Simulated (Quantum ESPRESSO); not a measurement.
## Run report: GaH$_{5}$S, fields calculation

The run: fields calculation of GaH$_{5}$S (7 atoms in the cell). Method and program: Kohn-Sham DFT of a periodic cell, PBE0, PseudoDojo 0.4.1 SR PBEsol standard (Quantum ESPRESSO 7.5).

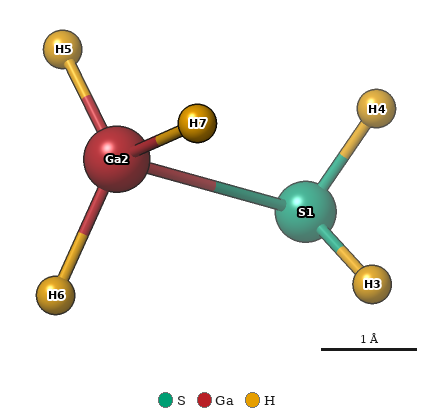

The structure as given in the input (ball-and-stick view of the molecule without its box, seen at a tilt; atoms are numbered from 1 in the order of the input).

Outcome:

- outcome: refused by the program
- hardware: 1 thread of Intel Xeon @ 2.70GHz, 189 GiB of memory available, shared host

Some settings of this run were drawn to be unusual or wrong (nspin set to 2; noncolin set to true). The program refused the input: “iosys (1): noncolin .and. nspin==2 are conflicting flags”

The input:
```
&CONTROL
  calculation = 'scf'
  prefix = 'pwscf'
  outdir = './tmp'
  pseudo_dir = './pseudo'
  tprnfor = .true.
  disk_io = 'low'
/
&SYSTEM
  ibrav = 0
  nat = 7
  ntyp = 3
  ecutwfc = 80
  nbnd = 16
  input_dft = 'pbe0'
  occupations = 'fixed'
  nqx1 = 1
  nqx2 = 1
  nqx3 = 1
  ecutfock = 160
  assume_isolated = 'mt'
  nspin = 2
  noncolin = .true.
/
&ELECTRONS
  conv_thr = 1d-07
  electron_maxstep = 100
  mixing_beta = 0.5
  adaptive_thr = .true.
/
ATOMIC_SPECIES
S     32.0600 S.upf
Ga    69.7230 Ga.upf
H      1.0080 H.upf
CELL_PARAMETERS angstrom
  12.0000000000    0.0000000000    0.0000000000
   0.0000000000   13.0000000000    0.0000000000
   0.0000000000    0.0000000000   12.0000000000
ATOMIC_POSITIONS crystal
S      0.3970458300    0.4109461500    0.5263666700
Ga     0.4783875000    0.5956384600    0.5102333300
H      0.4564541700    0.3804384600    0.6153083300
H      0.4667625000    0.3646384600    0.4545666700
H      0.4298125000    0.6159692300    0.3903583300
H      0.4142958300    0.6385923100    0.6148250000
H      0.6051208300    0.5660230800    0.5224916700
K_POINTS gamma
```

Run as:
```bash
OMP_NUM_THREADS=1 pw.x -in pw.in > pw.out
```

The program's output:
```
This program is part of the open-source Quantum ESPRESSO suite
     for quantum simulation of materials; please cite
         "P. Giannozzi et al., J. Phys.:Condens. Matter 21 395502 (2009);
         "P. Giannozzi et al., J. Phys.:Condens. Matter 29 465901 (2017);
         "P. Giannozzi et al., J. Chem. Phys. 152 154105 (2020);
          URL
     in publications or presentations arising from this work. More details at

 %%%%%%%%%%%%%%%%%%%%%%%%%%%%%%%%%%%%%%%%%%%%%%%%%%%%%%%%%%%%%%%%%%%%%%%%%%%%%%
     Error in routine iosys (1):
     noncolin .and. nspin==2 are conflicting flags
 %%%%%%%%%%%%%%%%%%%%%%%%%%%%%%%%%%%%%%%%%%%%%%%%%%%%%%%%%%%%%%%%%%%%%%%%%%%%%%

     stopping ...
```

The Quantum ESPRESSO run behind this (7 atoms in its input) lasted 0.02 s of wall time on one thread of Intel Xeon at 2.7 GHz. The machine was shared, so the time is rough.
